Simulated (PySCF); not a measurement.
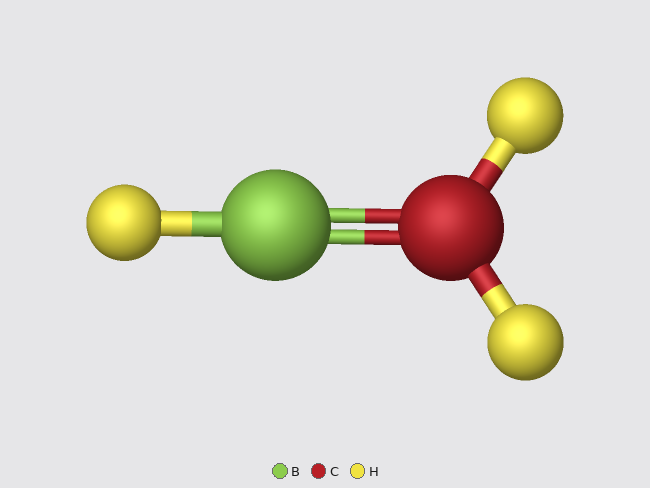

The geometry was computed by an optimisation with PBE0-D3(BJ)/def2-SVP. No frequency run is at hand to confirm it as a minimum. Method: PBE0/def2-TZVPD, gas phase (PySCF 2.14.0). Excitations: vertical, linear response.

Predict the main results.

The species is CH₃B (`B=C`).
- dipole moment: 0.61 D
- HOMO energy (Kohn–Sham orbital): −6.73 eV
- LUMO energy (Kohn–Sham orbital): −1.50 eV
- HOMO–LUMO gap: 5.23 eV
- mean static polarisability: 31.2 bohr³
- lowest vertical singlet excitation: 3.19 eV
- its oscillator strength: 0.000
- brightest of the 10 lowest singlets: 6.56 eV
- its oscillator strength: 0.22

The TDDFT PBE0/def2-TZVPD run behind this (5 atoms in its input) took 3.5 s of wall time on one thread of Arm Neoverse N1, with a peak memory of 0.35 GiB. The host was shared with other jobs.
